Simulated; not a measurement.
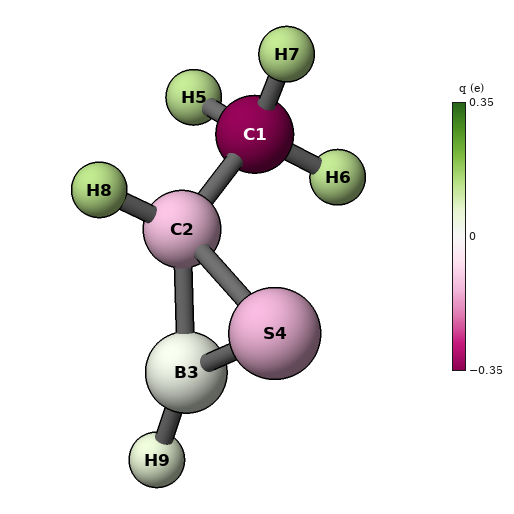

Atoms are coloured by their Mulliken charges. The computed structure is the end point of a PBE0-D4/def2-TZVP optimisation. No frequency run is at hand to confirm it as a minimum. Level of theory: RKS PBE0-D4/def2-TZVP.

> Which atom carries the highest charge (most positive or least negative)?

H5, H6, H7, H8 (0.13 e).

> And the lowest?

C1 (−0.34 e).

Give the Mulliken charges atom by atom.

| atom | value (e) |
| --- | --- |
| C1 | −0.34 |
| C2 | −0.13 |
| B3 | 0.03 |
| S4 | −0.14 |
| H5 | 0.13 |
| H6 | 0.13 |
| H7 | 0.13 |
| H8 | 0.13 |
| H9 | 0.06 |

Mulliken values depend strongly on the basis set and can even reverse the polarity of a bond.

Time and hardware: the PBE0-D4/def2-TZVP relaxation behind this (9 atoms in its input) took 19 s (wall time) on 2 threads of AMD EPYC 7B13. The host was shared with other jobs. The program was a development build.
